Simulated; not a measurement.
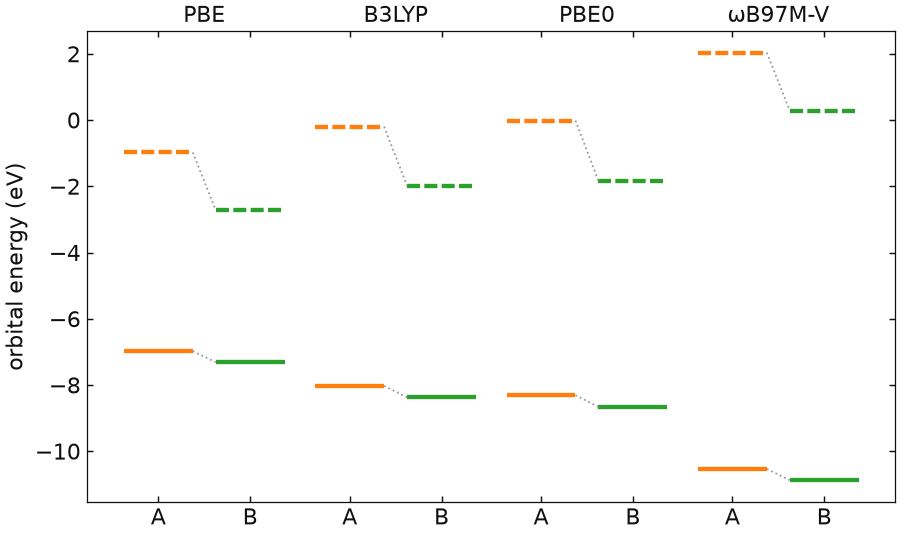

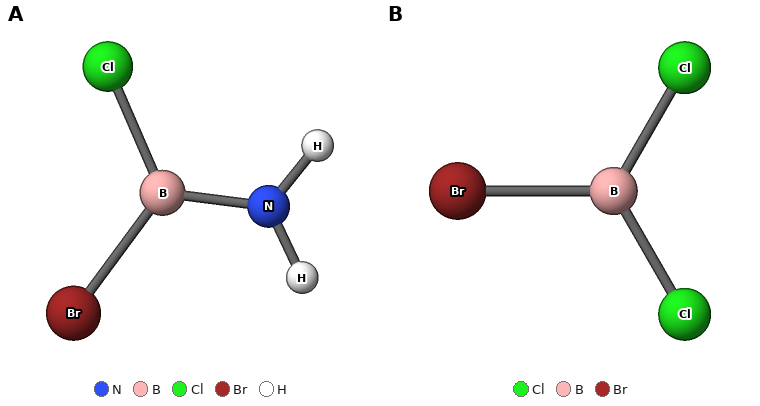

One change: A, BNH₂BrCl (SMILES NB(Cl)Br), becomes B, BBrCl₂ (SMILES ClB(Cl)Br). NH₂ on B is replaced by Cl. HOMO (solid) and LUMO (dashed) computed in def2-TZVPP at PBE0-D4/def2-TZVP geometries, both minima by their frequencies, gas phase. Empty levels above zero depend strongly on the basis.

What does the change do to HOMO and LUMO?

PBE: the HOMO falls by 0.34 eV, the LUMO falls by 1.74 eV, and the separation goes from 6.00 to 4.59 eV. B3LYP: the HOMO falls by 0.35 eV, the LUMO falls by 1.79 eV, and the separation goes from 7.83 to 6.38 eV. PBE0: the HOMO falls by 0.36 eV, the LUMO falls by 1.82 eV, and the separation goes from 8.29 to 6.83 eV. ωB97M-V: the HOMO falls by 0.34 eV, the LUMO falls by 1.76 eV, and the separation goes from 12.57 to 11.15 eV.

Do the functionals agree on the effect?

They agree on the direction for both levels; the HOMO shift lies between −0.36 and −0.34 eV and the LUMO shift between −1.82 and −1.74 eV, while the separations themselves differ by up to 6.6 eV between functionals.
